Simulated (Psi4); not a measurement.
## Run report: CH2AlNO (charge +1), single-point calculation

System: CH2AlNO, charge +1, multiplicity 2.
Method: BP86/def2-TZVP, UKS (Psi4 1.11).

The geometry was optimised with BP86/def2-TZVP.

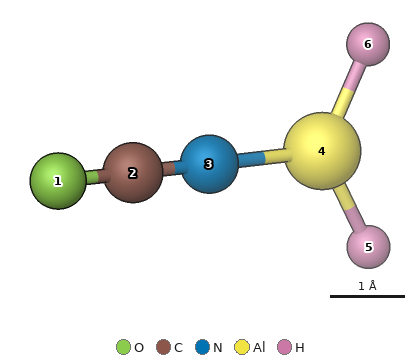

**Figure 1.** The structure as given in the input (ball-and-stick view, seen at a tilt; atoms are numbered from 1 in the order of the input). Sticks mark near contacts.

## Input file (ch2alno.py)
```python
import psi4

psi4.set_memory(1600000000)
psi4.set_num_threads(1)
psi4.set_output_file('output.dat', False)

molecule = psi4.geometry("""
1 2
O      1.716644    -2.164987     0.974237
C      1.025309    -1.294741     0.575762
N      0.317818    -0.404492     0.167494
Al    -0.725411     0.912565    -0.427797
H     -1.274580     0.794648    -1.907800
H     -1.029322     2.107304     0.565308
units angstrom
""")

psi4.set_options(dict(basis='def2-TZVP', reference='uks'))

result, w = psi4.energy('bp86', return_wfn=True)
print(f'total energy {result:.8f} hartree = {result * 27.211386:.5f} eV')
for k, v in sorted(psi4.core.scalar_variables().items()):
    print(f'{k:45s} {v:18.10f}')
```

Run on 1 thread of Intel Xeon (Granite Rapids), 64 GiB of memory available, shared host.

Run as:
```bash
python ch2alno.py
```

## Output
```
Psi4 1.11 release

   => Loading Basis Set <=

    Name: DEF2-TZVP
    Role: ORBITAL
    Keyword: BASIS

         ---------------------------------------------------------
                                   SCF
                              UKS Reference
                        1 Threads,   1525 MiB Core
         ---------------------------------------------------------

  ==> Geometry <==

    Molecular point group: c1
    Full point group: C1

    Geometry (in Angstrom), charge = 1, multiplicity = 2:

       Center              X                  Y                   Z               Mass
    ------------   -----------------  -----------------  -----------------  -----------------
         O            1.402297630197    -1.766611516492     0.806031289447    15.994914619570
         C            0.710962630197    -0.896365516492     0.407556289447    12.000000000000
         N            0.003471630197    -0.006116516492    -0.000711710553    14.003074004430
         AL          -1.039757369803     1.310940483508    -0.596002710553    26.981538530000
         H           -1.588926369803     1.193023483508    -2.076005710553     1.007825032230
         H           -1.343668369803     2.505679483508     0.397102289447     1.007825032230

  Running in c1 symmetry.

  Rotational constants: A =      4.23469  B =      0.08135  C =      0.07981 [cm^-1]
  Rotational constants: A = 126952.80988  B =   2438.66644  C =   2392.70442 [MHz]
  Nuclear repulsion =  121.035217650244761

  Charge       = 1
  Multiplicity = 2
  Electrons    = 35
  Nalpha       = 18
  Nbeta        = 17

  ==> Algorithm <==

  SCF Algorithm Type is DF.
  DIIS enabled.
  MOM disabled.
  Fractional occupation disabled.
  Guess Type is SAD.
  Energy threshold   = 1.00e-06
  Density threshold  = 1.00e-06
  Integral threshold = 1.00e-12

  ==> Primary Basis <==

  Basis Set: DEF2-TZVP
    Blend: DEF2-TZVP
    Number of shells: 54
    Number of basis functions: 142
    Number of Cartesian functions: 162
    Spherical Harmonics?: true
    Max angular momentum: 3

  ==> DFT Potential <==

   => LibXC <=

    Version 7.1.2

   => Composite Functional: BP86 <=

    BP86 GGA Exchange-Correlation Functional

    Deriv               =              1
    GGA                 =           TRUE
    Meta                =          FALSE

    Exchange Hybrid     =          FALSE
    MP2 Hybrid          =          FALSE

   => Exchange Functionals <=

    1.0000     XC_GGA_X_B88

   => Correlation Functionals <=

    1.0000     XC_GGA_C_P86

   => LibXC Density Thresholds  <==

    XC_GGA_C_P86:  1.00E-15
    XC_GGA_X_B88:  1.00E-15

   => Molecular Quadrature <=

    Radial Scheme          =       TREUTLER
    Pruning Scheme         =           NONE
    Nuclear Scheme         =       TREUTLER

    Blocking Scheme        =         OCTREE
    BS radius alpha        =              1
    Pruning alpha          =              1
    Radial Points          =             75
    Spherical Points       =            302
    Total Points           =         131033
    Total Blocks           =           1065
    Max Points             =            255
    Max Functions          =            134
    Weights Tolerance      =       1.00E-15

   => Loading Basis Set <=

    Name: (DEF2-TZVP AUX)
    Role: JKFIT
    Keyword: DF_BASIS_SCF

  ==> Integral Setup <==

  DFHelper Memory: AOs need 0.062 GiB; user supplied 0.733 GiB.
  SCF_SUBTYPE=INCORE selected. In-core MEM_DF algorithm will be used.
  Using in-core AOs.

  ==> MemDFJK: Density-Fitted J/K Matrices <==

    J tasked:                   Yes
    K tasked:                    No
    wK tasked:                   No
    Memory [MiB]:               750
    Algorithm:                 Core
    Schwarz Cutoff:           1E-12
    Mask sparsity (%):       4.7114
    Fitting Condition:        1E-10

   => Auxiliary Basis Set <=

  Basis Set: (DEF2-TZVP AUX)
    Blend: DEF2-UNIVERSAL-JKFIT
    Number of shells: 125
    Number of basis functions: 393
    Number of Cartesian functions: 470
    Spherical Harmonics?: true
    Max angular momentum: 4

  Cached 100.0% of DFT collocation blocks in 0.385 [GiB].

  Minimum eigenvalue in the overlap matrix is 1.5653790661E-04.
  Reciprocal condition number of the overlap matrix is 2.5865391924E-05.
    Using symmetric orthogonalization.

  ==> Pre-Iterations <==

  SCF Guess: Superposition of Atomic Densities via on-the-fly atomic UHF (no occupation information).

   -------------------------
    Irrep   Nso     Nmo
   -------------------------
     A        142     142
   -------------------------
    Total     142     142
   -------------------------

  ==> Iterations <==

                           Total Energy        Delta E     RMS |[F,P]|

   @DF-UKS iter SAD:  -411.23099124999885   -4.11231e+02   0.00000e+00
   @DF-UKS iter   1:  -411.08751625964840    1.43475e-01   6.81024e-03 ADIIS/DIIS
   @DF-UKS iter   2:  -407.01105330301220    4.07646e+00   1.48164e-02 ADIIS/DIIS
   @DF-UKS iter   3:  -411.28920669738790   -4.27815e+00   3.49196e-03 ADIIS/DIIS
   @DF-UKS iter   4:  -411.08182037818875    2.07386e-01   6.01594e-03 ADIIS/DIIS
   @DF-UKS iter   5:  -411.43028367244995   -3.48463e-01   1.90647e-03 ADIIS/DIIS
   @DF-UKS iter   6:  -411.46625205110649   -3.59684e-02   9.32440e-04 ADIIS/DIIS
   @DF-UKS iter   7:  -411.47303875172560   -6.78670e-03   7.40210e-04 ADIIS/DIIS
   @DF-UKS iter   8:  -411.48260447454140   -9.56572e-03   2.77392e-04 ADIIS/DIIS
   @DF-UKS iter   9:  -411.48385607517463   -1.25160e-03   1.13141e-04 ADIIS/DIIS
   @DF-UKS iter  10:  -411.48410491846482   -2.48843e-04   1.79098e-05 DIIS
   @DF-UKS iter  11:  -411.48411148719481   -6.56873e-06   2.44311e-06 DIIS
   @DF-UKS iter  12:  -411.48411156577060   -7.85758e-08   3.16117e-07 DIIS
  Energy and wave function converged.

  ==> Post-Iterations <==

   Electrons on quadrature grid:
      Nalpha   =   18.0000000981 ; deviation = 9.814e-08
      Nbeta    =   17.0000017053 ; deviation = 1.705e-06
      Ntotal   =   35.0000018035 ; deviation = 1.803e-06

   @Spin Contamination Metric:   5.539128176E-03
   @S^2 Expected:                7.500000000E-01
   @S^2 Observed:                7.555391282E-01
   @S   Expected:                5.000000000E-01
   @S   Observed:                5.000000000E-01

    Orbital Energies [Eh]
    ---------------------

    Alpha Occupied:

       1A    -55.681253     2A    -19.071993     3A    -14.280525
       4A    -10.265712     5A     -4.204740     6A     -2.812017
       7A     -2.804466     8A     -2.803510     9A     -1.256226
      10A     -1.104618    11A     -0.752604    12A     -0.678737
      13A     -0.658782    14A     -0.646445    15A     -0.591369
      16A     -0.548786    17A     -0.518822    18A     -0.518170

    Alpha Virtual:

      19A     -0.299626    20A     -0.242676    21A     -0.230067
      22A     -0.207467    23A     -0.196947    24A     -0.139445
      25A     -0.106858    26A     -0.092367    27A     -0.083205
      28A     -0.038961    29A     -0.034409    30A     -0.019675
      31A      0.012435    32A      0.038375    33A      0.045143
      34A      0.064164    35A      0.073841    36A      0.107692
      37A      0.121649    38A      0.136900    39A      0.208531
      40A      0.212025    41A      0.230081    42A      0.264901
      43A      0.274933    44A      0.319731    45A      0.355064
      46A      0.364423    47A      0.396806    48A      0.416331
      49A      0.433973    50A      0.440345    51A      0.446159
      52A      0.451309    53A      0.500700    54A      0.523244
      55A      0.528886    56A      0.568490    57A      0.595332
      58A      0.613586    59A      0.616419    60A      0.617113
      61A      0.632790    62A      0.736064    63A      0.838713
      64A      0.840384    65A      0.843733    66A      0.910787
      67A      0.929621    68A      1.119615    69A      1.165848
      70A      1.176589    71A      1.287654    72A      1.295909
      73A      1.338573    74A      1.396385    75A      1.414441
      76A      1.436259    77A      1.487201    78A      1.503849
      79A      1.536013    80A      1.638639    81A      1.656634
      82A      1.686197    83A      1.713888    84A      1.717982
      85A      1.819733    86A      1.892129    87A      1.928741
      88A      2.011316    89A      2.082341    90A      2.118662
      91A      2.160149    92A      2.274099    93A      2.305895
      94A      2.306078    95A      2.422111    96A      2.515800
      97A      2.527470    98A      2.543171    99A      2.544045
     100A      2.569625   101A      2.590013   102A      2.598744
     103A      2.719609   104A      2.806990   105A      2.811789
     106A      3.064909   107A      3.237028   108A      3.359820
     109A      3.362494   110A      3.559688   111A      3.565092
     112A      4.000752   113A      4.013725   114A      4.020219
     115A      4.187519   116A      4.201929   117A      4.436188
     118A      4.668953   119A      4.672479   120A      4.767787
     121A      4.767789   122A      5.023784   123A      5.026075
     124A      5.154409   125A      5.244331   126A      5.245058
     127A      5.495885   128A      5.900087   129A      5.900334
     130A      6.183855   131A      6.191020   132A      6.457105
     133A      6.469208   134A      6.681866   135A      6.839268
     136A      7.352175   137A      8.747281   138A      8.821378
     139A      9.159914   140A     23.349017   141A     32.024468
     142A     43.460853

    Beta Occupied:

       1A    -55.681115     2A    -19.066301     3A    -14.274282
       4A    -10.266736     5A     -4.204652     6A     -2.812194
       7A     -2.804640     8A     -2.802732     9A     -1.246956
      10A     -1.091629    11A     -0.747050    12A     -0.672489
      13A     -0.643654    14A     -0.641284    15A     -0.570473
      16A     -0.520379    17A     -0.512525

    Beta Virtual:

      18A     -0.485427    19A     -0.300352    20A     -0.232546
      21A     -0.222219    22A     -0.205806    23A     -0.192171
      24A     -0.137426    25A     -0.097131    26A     -0.086752
      27A     -0.080284    28A     -0.038725    29A     -0.026892
      30A     -0.017064    31A      0.011914    32A      0.040241
      33A      0.047904    34A      0.067287    35A      0.073179
      36A      0.116073    37A      0.124592    38A      0.142920
      39A      0.212706    40A      0.224145    41A      0.234159
      42A      0.276956    43A      0.278031    44A      0.323962
      45A      0.355523    46A      0.367624    47A      0.398302
      48A      0.426254    49A      0.440537    50A      0.441685
      51A      0.449780    52A      0.450574    53A      0.507547
      54A      0.522517    55A      0.529995    56A      0.572652
      57A      0.605961    58A      0.615228    59A      0.619083
      60A      0.623782    61A      0.636651    62A      0.741675
      63A      0.838603    64A      0.843182    65A      0.852181
      66A      0.924651    67A      0.943676    68A      1.121390
      69A      1.164231    70A      1.176965    71A      1.301908
      72A      1.307974    73A      1.344504    74A      1.412997
      75A      1.437147    76A      1.444069    77A      1.503807
      78A      1.535334    79A      1.544095    80A      1.644527
      81A      1.662670    82A      1.703014    83A      1.717152
      84A      1.730095    85A      1.850365    86A      1.902867
      87A      1.953198    88A      2.027073    89A      2.087708
      90A      2.148277    91A      2.168258    92A      2.301394
      93A      2.303090    94A      2.303181    95A      2.454937
      96A      2.518511    97A      2.529689    98A      2.546412
      99A      2.554114   100A      2.586556   101A      2.587417
     102A      2.597582   103A      2.727530   104A      2.808644
     105A      2.825051   106A      3.068385   107A      3.240151
     108A      3.359867   109A      3.370903   110A      3.584064
     111A      3.589638   112A      4.016027   113A      4.023400
     114A      4.036210   115A      4.216745   116A      4.233009
     117A      4.444771   118A      4.675233   119A      4.692189
     120A      4.786430   121A      4.786470   122A      5.025872
     123A      5.046213   124A      5.163013   125A      5.257012
     126A      5.257878   127A      5.503005   128A      5.923528
     129A      5.924622   130A      6.192961   131A      6.199920
     132A      6.471866   133A      6.477077   134A      6.689480
     135A      6.844772   136A      7.352969   137A      8.746478
     138A      8.822910   139A      9.159595   140A     23.348299
     141A     32.032951   142A     43.468252

    Final Occupation by Irrep:
              A
    DOCC [    17 ]
    SOCC [     1 ]
    NA   [    18 ]
    NB   [    17 ]

  @DF-UKS Final Energy:  -411.48411156577060

   => Energetics <=

    Nuclear Repulsion Energy =            121.0352176502447605
    One-Electron Energy =                -798.6960515361047328
    Two-Electron Energy =                 306.1792059819765086
    DFT Exchange-Correlation Energy =     -40.0024836618871120
    Empirical Dispersion Energy =           0.0000000000000000
    VV10 Nonlocal Energy =                  0.0000000000000000
    Total Energy =                       -411.4841115657706041

  UHF NO Occupations:
  HONO-2 :   16  A 1.9990831
  HONO-1 :   17  A 1.9989934
  HONO-0 :   18  A 1.0000000
  LUNO+0 :   19  A 0.0010066
  LUNO+1 :   20  A 0.0009169
  LUNO+2 :   21  A 0.0005910
  LUNO+3 :   22  A 0.0000885

Computation Completed

Properties will be evaluated at   0.000000,   0.000000,   0.000000 [a0]

Properties computed using the SCF density matrix

 Multipole Moments:

 ------------------------------------------------------------------------------------
     Multipole            Electronic (a.u.)      Nuclear  (a.u.)        Total (a.u.)
 ------------------------------------------------------------------------------------

 L = 1.  Multiply by 2.5417464519 to convert [e a0] to [Debye]
 Dipole X            :          0.6259815           -1.7781989           -1.1522173
 Dipole Y            :         -0.7896958            2.2431586            1.4534628
 Dipole Z            :          0.3578755           -1.0173011           -0.6594256
 Magnitude           :                                                    1.9685022

 ------------------------------------------------------------------------------------

	total time  =          8 seconds =       0.13 minutes
```

## Standard output
```
total energy -411.48411157 hartree = -11197.05299 eV
CURRENT ENERGY                                   -411.4841115658
CURRENT REFERENCE ENERGY                         -411.4841115658
DD SOLVATION ENERGY                                 0.0000000000
DFT FUNCTIONAL TOTAL ENERGY                      -411.4841115658
DFT TOTAL ENERGY                                 -411.4841115658
DFT VV10 ENERGY                                     0.0000000000
DFT XC ENERGY                                     -40.0024836619
GRID ELECTRONS ALPHA                               18.0000000981
GRID ELECTRONS BETA                                17.0000017053
GRID ELECTRONS TOTAL                               35.0000018035
NUCLEAR REPULSION ENERGY                          121.0352176502
ONE-ELECTRON ENERGY                              -798.6960515361
PCM POLARIZATION ENERGY                             0.0000000000
PE ENERGY                                           0.0000000000
SCF ITERATION ENERGY                             -411.4841115658
SCF ITERATIONS                                     12.0000000000
SCF TOTAL ENERGY                                 -411.4841115658
TWO-ELECTRON ENERGY                               306.1792059820
XC GRID RADIAL POINTS                              75.0000000000
XC GRID SPHERICAL POINTS                          302.0000000000
XC GRID TOTAL POINTS                           131033.0000000000
```

## Key numbers

| quantity | value |
| --- | --- |
| outcome | converged |
| total energy | −411.484112 hartree |
| basis functions | 142 |
| ⟨S²⟩ | 0.756 |
| wall time | 9.3 s |
| peak memory | 0.66 GiB |
